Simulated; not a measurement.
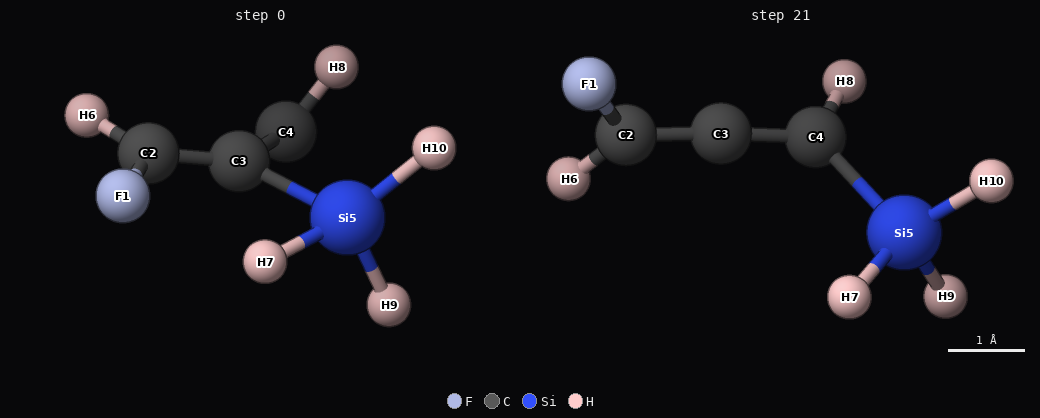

The structure of C₃H₅FSi before (left) and after (right) a relaxation, at one scale.

A ball-and-stick model, seen from a free direction.

The run was meant to prepare an end point of a later path (hydrogen shift) calculation, from a guessed geometry; whether the relaxed structure still is that end point isn't judged here.

All numbers below come from an electronic-structure code, UKS LDA/def2-SVP. Set-up: collinear spin; force threshold 0.02 eV/Å; at most 50 steps.

Question: What changed between the two?

Answer: After 20 accepted moves (21 points after the start) the energy has fallen by 404.1 kJ/mol. The largest force component goes from 7.8 to 0.016 eV/Å. The line search rejected the trial step at point 15 of the run, counted from 0. The largest move after the best rigid fit is that of F1, 1.67 Å. Largest moves by element: F 1.67 Å, H 1.00 Å, C 0.95 Å, Si 0.57 Å. Among the contacts that change: C2–Si5 2.790 → 3.932 Å, C3–Si5 1.723 → 2.798 Å, C4–Si5 2.315 → 1.871 Å, C3–C4 1.474 → 1.312 Å. New bonds form: C4–Si5 (2.31 → 1.87 Å). Bonds break: C3–Si5 (1.72 → 2.80 Å). Among the angles between lasting bonds that change: C2–C3–C4 133.0° → 177.1°, H7–Si5–H10 135.2° → 110.1°, H7–Si5–H9 102.1° → 109.9°. The run took 27 s on 2 threads of AMD EPYC 7B13 (Zen 3), with other jobs on the host, peak memory 0.23 GiB.
